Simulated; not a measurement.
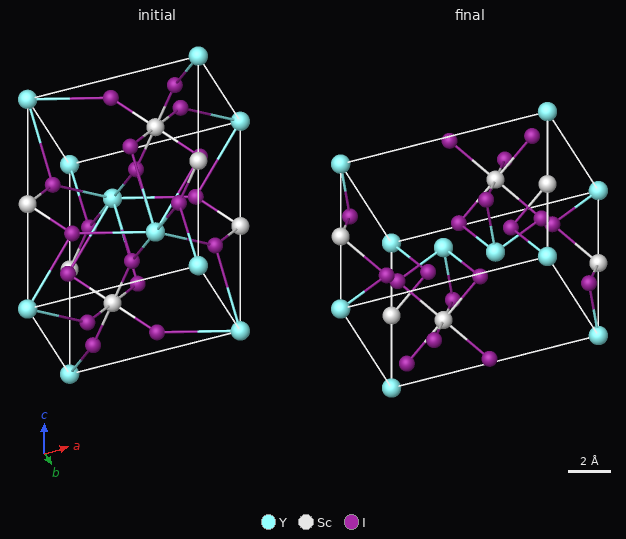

The structure of solid YScI6 (built on the KCrF6-148 type type) before (left) and after (right) a relaxation, at one scale.

The picture is a ball-and-stick view of the conventional cell (3 times the calculation's cell), seen from a free direction. Lengths and directions refer to the drawn axes.

The calculation used DFT, PBEsol, plane waves, PAW. Settings: plane-wave cutoff 420 eV; k-point mesh 4 × 4 × 4; occupations fermi dirac; smearing width 0.03 eV; no spin polarisation; cell and atoms relaxed; force threshold 0.01 eV/Å; at most 120 steps.

Question: What changed between the two?

Answer: The run was cut off at its time limit before the relaxation converged, so the last structure is only a point on the way. The largest moves relative to the cell, 1.21 Å, are those of I atoms. Sc and Y stay in place. The volume changes by +1.5 %, with a = b 10.736 → 13.010 Å (+21.2 %), c 10.449 → 7.223 Å (−30.9 %). Among the contacts that change: I–Y 4.098 → 5.638 Å, I–Y 4.282 → 3.001 Å, I–Sc 2.609 → 2.876 Å. The space group stays R-3 (No. 148). After 18 accepted moves (19 points after the start) the energy has fallen by 7.112 eV per cell of the calculation. Largest force component: 2.1 eV/Å at the start, 0.0067 eV/Å at the end. The pressure goes from 1.30 to 0.00 GPa. At 1 point the geometry stayed and the basis and grid were re-selected for the new cell (energy shift of 56.2 meV per cell of the calculation at most each time). The run took 5.7 min on 4 threads of Intel(R) Xeon(R) Processor @ 2.50GHz (Skylake/Cascade Lake), on a shared host, peak memory 1.1 GiB.
